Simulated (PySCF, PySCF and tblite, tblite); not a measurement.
# C9H10: conformers and averaged spectra, part 2 of 3

PySCF and tblite. Atoms count from 0. Earlier steps stand in the parts before.

## 5. Couplings, conformer 1: B3LYP/6-31G*+pcJ-1

The job: settings as JSON, then the geometry in Å.

```
{"job": {"xc": "B3LYP", "basis": {"default": "6-31G*", "H": "pcJ-1"}, "nuclei": ["H", "F", "P", "Si", "B"], "kind": "j"}, "charge": 0, "multiplicity": 1}
C      3.058942    -0.684729    -0.654020
C      2.202738    -0.141566     0.189705
C      1.254278     0.967337    -0.158855
C     -0.162717     0.484011     0.008411
C     -0.756220    -0.284229    -0.985268
C     -2.043845    -0.764041    -0.830277
C     -2.754400    -0.485056     0.325108
C     -2.169527     0.274951     1.322785
C     -0.880729     0.754503     1.165147
H      3.147177    -0.342277    -1.672532
H      3.714457    -1.488681    -0.365056
H      2.127417    -0.504709     1.206643
H      1.433366     1.816332     0.506079
H      1.423785     1.286226    -1.189030
H     -0.201442    -0.506122    -1.885734
H     -2.494740    -1.357769    -1.612254
H     -3.760174    -0.859265     0.447074
H     -2.718509     0.495604     2.226887
H     -0.429661     1.348730     1.947726
```

Standard output:

```text
coarse grid: 15976 points
cycle   1  E = -348.9636003822  dE =  1.368e+00  |g| = 4.989e-01  |ddm| = 4.087e+00
cycle   2  E = -348.9630335747  dE =  5.668e-04  |g| = 5.125e-01  |ddm| = 1.054e+00
cycle   3  E = -349.0362667950  dE = -7.323e-02  |g| = 3.155e-02  |ddm| = 5.540e-01
cycle   4  E = -349.0362673701  dE = -5.752e-07  |g| = 2.972e-02  |ddm| = 5.831e-02
cycle   5  E = -349.0364972623  dE = -2.299e-04  |g| = 9.203e-03  |ddm| = 3.764e-02
cycle   6  E = -349.0365197936  dE = -2.253e-05  |g| = 1.995e-03  |ddm| = 1.054e-02
cycle   7  E = -349.0365207612  dE = -9.676e-07  |g| = 3.845e-04  |ddm| = 1.962e-03
final grid: 154592 points
cycle   8  E = -348.9646124055  dE = -4.909e-05  |g| = 7.260e-03  |ddm| = 3.446e-02
cycle   9  E = -348.9646113730  dE =  1.033e-06  |g| = 7.568e-03  |ddm| = 1.484e-02
cycle  10  E = -348.9646272297  dE = -1.586e-05  |g| = 6.303e-04  |ddm| = 7.972e-03
cycle  11  E = -348.9646272974  dE = -6.770e-08  |g| = 3.781e-04  |ddm| = 9.135e-04
cycle  12  E = -348.9646273359  dE = -3.849e-08  |g| = 5.854e-05  |ddm| = 3.798e-04
cycle  13  E = -348.9646273365  dE = -5.997e-10  |g| = 3.400e-05  |ddm| = 8.598e-05
cycle  14  E = -348.9646273368  dE = -3.233e-10  |g| = 5.988e-06  |ddm| = 3.827e-05
converged SCF energy = -348.9646273368

Indirect spin-spin couplings (Hz)
  i      j    bonds     total        FC       PSO       DSO        SD
  9 H   10 H    2     -0.086     0.604     2.826    -3.516         -
  9 H   11 H    3     16.059    17.669     1.671    -3.281         -
  9 H   12 H    4     -3.009    -2.614     0.744    -1.139         -
  9 H   14 H    6      0.428     0.089    -0.745     1.084         -
  9 H   16 H    8     -0.204     0.025     0.438    -0.667         -
  9 H   17 H    7     -0.273    -0.010     0.515    -0.778         -
  9 H   18 H    6     -0.210     0.049     0.566    -0.825         -
 10 H   11 H    3     10.891    11.417     0.131    -0.656         -
 10 H   12 H    4     -2.865    -2.306     1.056    -1.615         -
 10 H   13 H    4     -0.700    -0.069     1.004    -1.635         -
 10 H   15 H    7     -0.171    -0.005     0.339    -0.505         -
 10 H   16 H    8     -0.224    -0.011     0.405    -0.619         -
 10 H   17 H    7     -0.210     0.010     0.426    -0.647         -
 10 H   18 H    6     -0.185     0.033     0.463    -0.681         -
 11 H   12 H    3      4.563     4.546     0.406    -0.389         -
 11 H   13 H    3     10.572    11.497     1.858    -2.783         -
 11 H   14 H    5     -0.186     0.027     0.525    -0.739         -
 11 H   15 H    6     -0.262    -0.016     0.504    -0.750         -
 11 H   16 H    7     -0.200     0.024     0.430    -0.654         -
 11 H   18 H    5      0.337     0.036    -0.500     0.801         -
 12 H   13 H    2    -12.369   -12.086     1.762    -2.045         -
 12 H   14 H    4     -0.567    -0.125     1.076    -1.518         -
 12 H   16 H    6     -0.565    -0.191     0.740    -1.115         -
 13 H   16 H    6     -0.829    -0.459     0.719    -1.089         -
 13 H   18 H    4     -0.822    -0.449     0.907    -1.281         -
 14 H   15 H    3      8.706     8.894     0.098    -0.285         -
 14 H   16 H    4      0.395     1.043     1.176    -1.823         -
 14 H   18 H    4      1.099     1.772     1.244    -1.916         -
 15 H   16 H    3      8.391     8.615     0.217    -0.441         -
 15 H   17 H    4      0.492     1.160     1.220    -1.888         -
 16 H   17 H    3      8.465     8.696     0.215    -0.446         -
 16 H   18 H    4      0.370     1.021     1.187    -1.838         -
 17 H   18 H    3      8.559     8.746     0.119    -0.306         -
```

Run time: 68 s. Hardware: 1 thread of Arm Neoverse N1, shared host; peak memory 1 GiB.

Key values: HOMO -6.46 eV, LUMO -0.04 eV; dipole 0.15 D.

## 6. Couplings, conformer 2: B3LYP/6-31G*+pcJ-1

The job: settings as JSON, then the geometry in Å.

```
{"job": {"xc": "B3LYP", "basis": {"default": "6-31G*", "H": "pcJ-1"}, "nuclei": ["H", "F", "P", "Si", "B"], "kind": "j"}, "charge": 0, "multiplicity": 1}
C      2.333619    -0.647287    -0.744716
C      2.310423     0.630920    -0.420175
C      1.109690     1.391981     0.070499
C     -0.129300     0.550142     0.169347
C     -0.424719    -0.138980     1.338637
C     -1.552290    -0.936424     1.422062
C     -2.399910    -1.056599     0.334062
C     -2.113189    -0.375285    -0.836511
C     -0.984868     0.421300    -0.917307
H      1.456378    -1.269333    -0.680456
H      3.234504    -1.125927    -1.089594
H      3.211285     1.227755    -0.496606
H      1.351467     1.815095     1.050771
H      0.936500     2.231117    -0.610879
H      0.236029    -0.049774     2.189544
H     -1.770523    -1.465562     2.338503
H     -3.280933    -1.678305     0.398428
H     -2.770889    -0.465018    -1.689033
H     -0.763080     0.949433    -1.834038
```

Standard output:

```text
coarse grid: 15976 points
cycle   1  E = -348.9615553964  dE =  1.373e+00  |g| = 5.028e-01  |ddm| = 4.091e+00
cycle   2  E = -348.9560747515  dE =  5.481e-03  |g| = 5.329e-01  |ddm| = 1.097e+00
cycle   3  E = -349.0347529847  dE = -7.868e-02  |g| = 5.443e-02  |ddm| = 6.109e-01
cycle   4  E = -349.0350427088  dE = -2.897e-04  |g| = 4.349e-02  |ddm| = 8.778e-02
cycle   5  E = -349.0355347205  dE = -4.920e-04  |g| = 6.718e-03  |ddm| = 3.975e-02
cycle   6  E = -349.0355445661  dE = -9.846e-06  |g| = 2.143e-03  |ddm| = 8.138e-03
final grid: 154592 points
cycle   7  E = -348.9639463366  dE = -4.659e-05  |g| = 8.116e-03  |ddm| = 4.223e-02
cycle   8  E = -348.9639343520  dE =  1.198e-05  |g| = 1.045e-02  |ddm| = 1.987e-02
cycle   9  E = -348.9639635585  dE = -2.921e-05  |g| = 2.299e-03  |ddm| = 1.268e-02
cycle  10  E = -348.9639650509  dE = -1.492e-06  |g| = 2.699e-04  |ddm| = 2.481e-03
cycle  11  E = -348.9639650683  dE = -1.737e-08  |g| = 9.936e-05  |ddm| = 3.592e-04
cycle  12  E = -348.9639650705  dE = -2.234e-09  |g| = 3.133e-05  |ddm| = 1.059e-04
cycle  13  E = -348.9639650707  dE = -2.343e-10  |g| = 5.062e-06  |ddm| = 3.010e-05
converged SCF energy = -348.9639650707

Indirect spin-spin couplings (Hz)
  i      j    bonds     total        FC       PSO       DSO        SD
  9 H   10 H    2     -0.269     0.362     2.671    -3.301         -
  9 H   11 H    3     16.785    18.392     1.599    -3.205         -
  9 H   12 H    4     -3.512    -3.085     0.803    -1.230         -
  9 H   13 H    4     -3.507    -3.079     0.804    -1.232         -
  9 H   14 H    6      0.225     0.110    -0.226     0.341         -
  9 H   18 H    6      0.227     0.110    -0.229     0.346         -
 10 H   11 H    3     11.490    12.030     0.132    -0.672         -
 10 H   12 H    4     -3.598    -3.040     1.042    -1.599         -
 10 H   13 H    4     -3.590    -3.033     1.042    -1.600         -
 10 H   14 H    6     -0.214     0.013     0.447    -0.675         -
 10 H   15 H    7     -0.229    -0.001     0.472    -0.700         -
 10 H   16 H    8     -0.240     0.002     0.486    -0.728         -
 10 H   17 H    7     -0.228    -0.001     0.472    -0.699         -
 10 H   18 H    6     -0.213     0.013     0.446    -0.673         -
 11 H   12 H    3      4.606     4.599     0.375    -0.368         -
 11 H   13 H    3      4.621     4.612     0.374    -0.365         -
 11 H   15 H    6     -0.201     0.100     0.625    -0.926         -
 11 H   16 H    7     -0.397    -0.072     0.641    -0.966         -
 11 H   17 H    6     -0.201     0.100     0.625    -0.926         -
 12 H   13 H    2    -18.262   -18.086     1.778    -1.954         -
 12 H   16 H    6     -0.708    -0.329     0.730    -1.109         -
 12 H   18 H    4     -0.679    -0.275     1.003    -1.408         -
 13 H   14 H    4     -0.685    -0.281     1.001    -1.405         -
 13 H   16 H    6     -0.713    -0.334     0.730    -1.108         -
 14 H   15 H    3      8.613     8.795     0.102    -0.285         -
 14 H   16 H    4      0.405     1.051     1.179    -1.826         -
 14 H   18 H    4      1.073     1.738     1.255    -1.919         -
 15 H   16 H    3      8.443     8.669     0.209    -0.435         -
 15 H   17 H    4      0.497     1.162     1.217    -1.882         -
 16 H   17 H    3      8.443     8.669     0.209    -0.435         -
 16 H   18 H    4      0.404     1.050     1.179    -1.825         -
 17 H   18 H    3      8.614     8.796     0.102    -0.285         -
```

Run time: 69 s. Hardware: 1 thread of Arm Neoverse N1, shared host; peak memory 1.1 GiB.

In short: HOMO -6.56 eV, LUMO 0.09 eV; dipole 0.30 D.

## 7. The ensemble: properties at PBE0/pcSseg-1 in chloroform

The job: settings as JSON, then the geometry in Å.

```
{"job": {"study": "conf", "smiles": "C=CCc1ccccc1", "search": {"seed": 9348, "n_embed": 90, "ff_keep": 18, "window": 2.0, "nmax": 6, "temps": [250, 298.15, 320, 500, 800], "t_ref": 298.15, "order": 0.001, "w0": 200.0}, "level": {"nmr": {"xc": "PBE0", "basis": "pcSseg-1", "solvent": "chloroform"}, "j": {"xc": "B3LYP", "basis": {"default": "6-31G*", "H": "pcJ-1"}, "nuclei": ["H", "F", "P", "Si", "B"]}}, "kind": "conf"}, "charge": 0, "multiplicity": 1}
C      3.058942    -0.684729    -0.654020
C      2.202738    -0.141566     0.189705
C      1.254278     0.967337    -0.158855
C     -0.162717     0.484011     0.008411
C     -0.756220    -0.284229    -0.985268
C     -2.043845    -0.764041    -0.830277
C     -2.754400    -0.485056     0.325108
C     -2.169527     0.274951     1.322785
C     -0.880729     0.754503     1.165147
H      3.147177    -0.342277    -1.672532
H      3.714457    -1.488681    -0.365056
H      2.127417    -0.504709     1.206643
H      1.433366     1.816332     0.506079
H      1.423785     1.286226    -1.189030
H     -0.201442    -0.506122    -1.885734
H     -2.494740    -1.357769    -1.612254
H     -3.760174    -0.859265     0.447074
H     -2.718509     0.495604     2.226887
H     -0.429661     1.348730     1.947726
```

Standard output:

```text
conformer  sym    E(xTB)   E(DFT)   G(298.15 K)  weight  dipole/D
    1     C1      0.000    0.559    0.000   0.5083    0.210
    2     Cs      0.287    0.000    0.020   0.4917    0.468

mean shielding (ppm) by class
class atoms           250 K   298.15 K      320 K      500 K      800 K
  0 C  0             66.322     66.512      66.58      66.91     67.121
  1 C  1             36.275     36.263     36.259     36.238     36.224
  2 C  2            141.204    141.052    140.998    140.735    140.567
  3 C  3             40.743     40.631     40.591     40.396     40.271
  4 C  4,8           51.362     51.451     51.483     51.636     51.734
  5 C  5,7           52.496     52.487     52.484      52.47     52.461
  6 C  6             55.086     55.108     55.116     55.154     55.179
  7 H  9             26.794      26.73     26.707     26.597     26.526
  8 H  10             26.37     26.384     26.388     26.412     26.427
  9 H  11            25.252     25.276     25.285     25.325     25.352
 10 H  12,13         28.166     28.171     28.172      28.18     28.185
 11 H  14,18         24.063     24.061     24.061     24.058     24.056
 12 H  15,17         23.914     23.917     23.918     23.924     23.928
 13 H  16            24.031     24.036     24.038     24.047     24.053
```

Run time: 4 min. Hardware: 1 thread of Arm Neoverse N1, shared host. This counts the runs that the step sums up.

The search (ETKDG, MMFF94s, GFN2-xTB) embedded 90 structures, kept 2 distinct ones after the force field and 2 after xTB; 2 were carried on (window 2.0 kcal/mol at the search's own energies). Energies: PBE0/pcSseg-1 in chloroform with D3(BJ).

Conformer by conformer (298 K):

```csv
no.,group,mirror pair,ΔE xTB,ΔE DFT,ΔG,weight (%),μ (D),C0–C1–C2–C3 (°),C1–C2–C3–C4 (°),"A, B, C (GHz)"
1,C1,yes,0.00,0.56,0.00,50.8,0.21,118,-80,"3.96, 1.02, 0.89"
2,Cs,no,0.29,0.00,0.02,49.2,0.47,0,89,"3.44, 1.14, 1.07"
```

Energies in kcal/mol. ΔG holds xTB vibrations and rotation, symmetry numbers and mirror pairs.

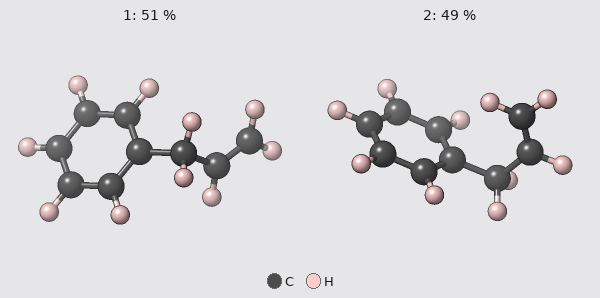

The conformers with their weights.

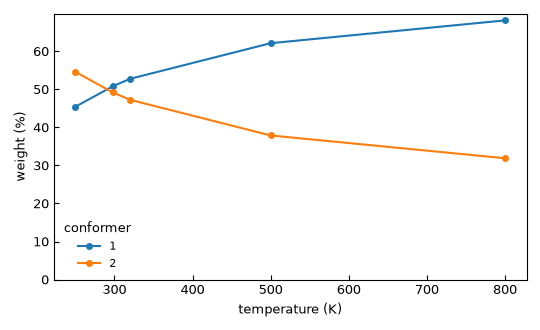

Weights against temperature.

How the weights hang on the way they are made:

```
                      scheme    1   2  mean μ (D)
             DFT free energy   51  49        0.34
DFT energy, symmetry counted   44  56        0.35
            DFT energy alone   28  72        0.40
xTB energy, symmetry counted   76  24        0.27
             xTB free energy   81  19        0.26
       lowest conformer only  100   0        0.21
               equal weights   50  50        0.34
```

Shifts against references run at the same level (¹³C TMS 187.6, ¹H TMS 31.70 ppm of shielding), by class of atoms, at 298 K:

```
   atoms                                 environment  no. 1  no. 2  average
      C1                                   alkene CH  151.4  151.2    151.3
      C3                 substituted aromatic carbon  148.0  145.9    147.0
  C4, C8                                 aromatic CH  135.3  137.0    136.1
  C5, C7                                 aromatic CH  135.2  135.0    135.1
      C6                                 aromatic CH  132.3  132.7    132.5
      C0                        terminal =CH2 carbon  119.3  122.9    121.1
      C2                 sp3 CH2 on an aromatic ring   47.9   45.1     46.5
H15, H17                  hydrogen on an aromatic CH   7.75   7.81     7.78
     H16                  hydrogen on an aromatic CH   7.61   7.71     7.66
H14, H18                  hydrogen on an aromatic CH   7.65   7.62     7.64
     H11                    hydrogen on an alkene CH   6.21   6.64     6.42
     H10          hydrogen on a terminal =CH2 carbon   5.19   5.44     5.31
      H9          hydrogen on a terminal =CH2 carbon   5.55   4.37     4.97
H12, H13  hydrogen on an sp3 CH2 on an aromatic ring   3.48   3.57     3.53
```

Couplings (Hz, B3LYP/6-31G*+pcJ-1; one pair named for each class), from conformers that hold 100 % of the weight:

```
   pair  bonds  no. 1  no. 2  average
H12–H13      2  -12.4  -18.3    -15.3
 H9–H11      3   16.1   16.8     16.4
H10–H11      3   10.9   11.5     11.2
H14–H15      3    8.6    8.6      8.6
H15–H16      3    8.4    8.4      8.4
H11–H12      3    7.6    4.6      6.1
H10–H12      4   -1.8   -3.6     -2.7
 H9–H12      4   -1.5   -3.5     -2.5
H14–H18      4    1.1    1.1      1.1
```

Effective distances for nuclear Overhauser effects, ⟨r⁻⁶⟩^(−1/6) over all pairs of two classes (Å): H9···H10 1.83; H10···H11 2.43; H15···H16 2.47; H11···H12 2.58; H12···H14 2.72; H14···H15 2.75; H9···H12 2.91; H9···H11 3.06.

(Part 2 of 3 ends here.)
